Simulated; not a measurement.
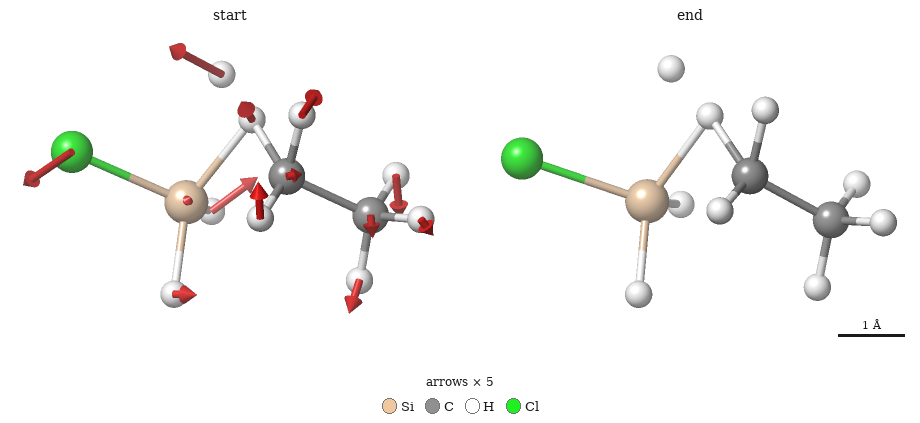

The structure of C2H9ClSi before (left) and after (right) a constrained relaxation, at one scale. The red arrows give the displacements, 5 times their true length.

Style: ball-and-stick. Shown at a tilt.

The reaction that was planned forms Si1–H8, C2–H7 and breaks Si1–C2, H7–H8 (atoms numbered from 1 in input order).

Computed with RKS PBE0-D4/def2-SVP. (held fixed: the distance between atoms 1 (Si) and 8 (H), the distance between atoms 2 (C) and 7 (H), the distance between atoms 1 (Si) and 2 (C), the distance between atoms 7 (H) and 8 (H), counting from 1; force threshold 0.04 eV/Å; at most 150 steps)

> Describe what moved and what it gained.

An H atom moves most after the best rigid fit: 0.26 Å. By element the largest moves are H 0.26 Å, Cl 0.25 Å, C 0.07 Å, Si 0.03 Å. Near-neighbour distances that change, for instance: Cl–Si 2.010 → 2.067 Å, H–Si 1.445 → 1.482 Å, H–Si 1.690 → 1.714 Å, H–Si 1.488 → 1.507 Å. Bond angles that change, for instance: H–C–H 82.3° → 73.1°, H–C–H 135.2° → 126.7°, C–C–H 109.4° → 116.3°. Over 7 geometry steps the energy falls by 3.29 kcal/mol. Largest force component left free by the constraints: 1.1 eV/Å at the start, 0.038 eV/Å at the end. Cost: 6 s on 8 threads of Intel Xeon 6975P-C, with other jobs on the host.
